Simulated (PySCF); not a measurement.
# C3H5ClN2Si: the cost of one run

The runs use PySCF 2.14.0, with density-fitted response routines of our own; the level of theory stands in each step. All values are computed, except where a source is named. Atoms count from 0, in the outputs and in this text.

## Step 1: The starting structure

12 atoms, charge 0, multiplicity 1; geometry from: PBE0-D3(BJ)/def2-SVP.

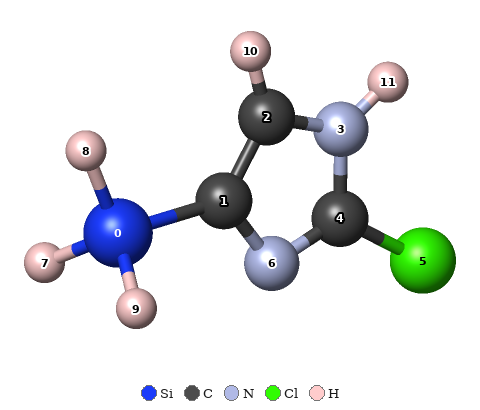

The starting geometry (silicon blue, carbon dark grey, nitrogen light blue, chlorine green, hydrogen pink), atoms numbered.

## Step 2: X-ray photoelectron lines: SCAN, X2C

What the job is given:

```
{"job": {"kind": "xps"}, "charge": 0, "multiplicity": 1}
Si     2.122794     0.286056     0.395417
C      0.293938     0.114524     0.062871
C     -0.443760    -1.034217    -0.135302
N     -1.732530    -0.619815    -0.346626
C     -1.720647     0.739266    -0.266719
Cl    -3.159245     1.635224    -0.477427
N     -0.539250     1.216695    -0.026285
H      2.801069     1.036990    -0.702722
H      2.707587    -1.088534     0.476734
H      2.368091     0.999511     1.683578
H     -0.163573    -2.084775    -0.143776
H     -2.545159    -1.195464    -0.524376
```

Method: delta-SCF UKS SCAN, pcX-2 on the ionised atom, pcseg-1 elsewhere, spin-free X2C.

On the command line:

```sh
$ OMP_NUM_THREADS=1 python probes_run.py task.json out
```

One launch serves the whole session: the jobs run in the order shown.

**Question.** How long does this first job take on 1 thread of Arm Neoverse V2, shared host, and how much memory does it need?

About 52 s, with a peak of 0.65 GiB.
